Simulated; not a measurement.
# The potential step between two gates: 1T-HfTe2 bilayer, AA

Two oppositely charged gates put a neutral stack in a displacement field D. The voltage between them is D/ε₀ times an electrical distance, shorter than the real one because the stack screens.

**Method.** Plane waves with PAW datasets (the program's set soft_2), PBE-D3(BJ); isolated slab, charged sheets 5 Å from the outer atoms behind model barriers, atoms held. Voltages count from the uncharged case.

| run | D/ε₀ (V/nm) | step in an electron's potential, upper less lower gate (eV) |
| --- | --- | --- |
| run 1 | −1.810 | −1.384 |
| run 2 | 0.000 | 0.000 |
| run 3 | 0.905 | 0.692 |
| run 4 | 1.810 | 1.384 |
| run 5 | 2.714 | 2.076 |
| run 6 | 3.619 | ? |

Q: Estimate the withheld value from the rows shown.

A least-squares line through the 5 rows shown has slope 0.7648 and intercept 0.0000; no row lies more than 0.001 eV off it. The size of the slope, 0.765 nm, is the electrical distance; the sheets are 2.022 nm apart, and screening reaches beyond the outer atoms. At 3.619 it gives 0.7648 × 3.619 + 0.0000 = 2.768 eV, beyond the rows fitted. Rounding and scatter of the rows alone allow about ±0.001 eV there.

The run itself gives 2.769 eV: a miss of +0.001 eV, or 0.0 % of the value. Screening stays linear to within 1 % over this range.

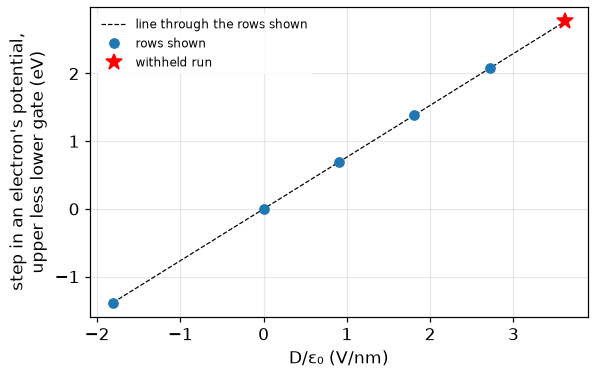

The fit and the withheld run.

**Limits.** The gates are model sheets, not atoms. Spin-orbit coupling is left out, which changes the bands of elements this heavy.

Measured cost of this study's runs, whether or not they are used above (PBE-D3(BJ), HfTe2, 6 atoms, cutoff 420 eV), all on 4 threads of Arm Neoverse V1, shared host:

| run | k-mesh | runs | wall time |
| --- | --- | --- | --- |
| cell relaxation | 12×12×1 | 1 | 2.3 min |
| SCF, bands and DOS | 24×24×1 | 3 | 3 to 3.4 min each |
| SCF and bands | 24×24×1 | 3 | 3.3 to 3.6 min each |
